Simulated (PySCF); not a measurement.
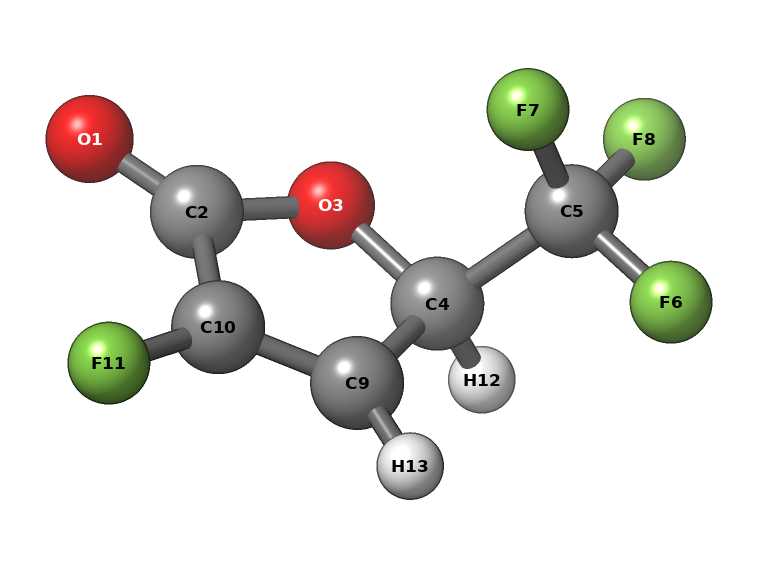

The computed structure is the end point of a GFN2-xTB optimisation. No frequency run is at hand to confirm it as a minimum. Electric field gradients from the ground-state density, PBE0/pcSseg-1 (PySCF 2.14.0), non-relativistic apart from any core potentials.

Give the largest field-gradient component, the quadrupole coupling constant and the asymmetry for 17O at O1 (Q = −25.6 mb), 17O at O3 (Q = −25.6 mb), 2H at H12 (Q = 2.86 mb), 2H at H13 (Q = 2.86 mb).

```csv
atom,V_zz (a.u.),e²qQ/h (MHz),η
O1,−1.579,9.50,0.26
O3,1.747,−10.51,0.56
H12,0.276,0.186,0.04
H13,0.339,0.228,0.05
```

The PBE0/pcSseg-1 NMR shielding run behind this (13 atoms in its input) took 2 min of wall time on one thread (processor not recorded).
